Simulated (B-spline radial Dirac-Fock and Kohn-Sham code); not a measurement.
Rn³²⁺, configuration [Kr] 4d10 4f8. The calculation used Dirac–Fock ΔSCF (average of configuration, Fermi nucleus, Breit and QED terms, no correlation) (a radial B-spline solver). Open shells are averaged over j.

A figure with this caption is to be made: «Bars give the relaxation, Breit and QED contributions (eV) to the binding energies of the deepest subshells, counted from the Koopmans value, on an axis that is logarithmic beyond ±1 eV.» What will it show?

For 1s (bound by 99.526 keV) relaxation contributes −78.6 eV, the Breit interaction −380 eV and QED −202 eV, so Breit is the largest correction there. For 4p3/2 the three are −2.72 eV, −2.1 eV and −0.29 eV. Relaxation is largest in size for 1s.

The result:

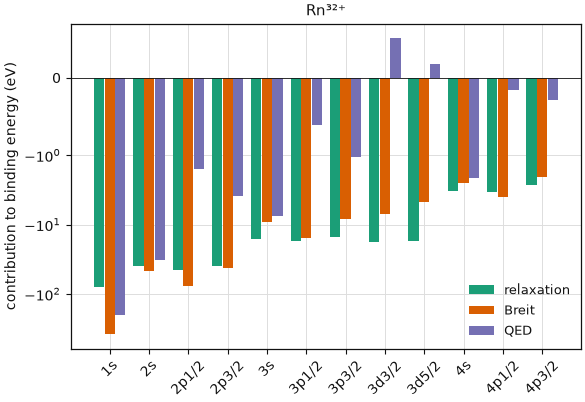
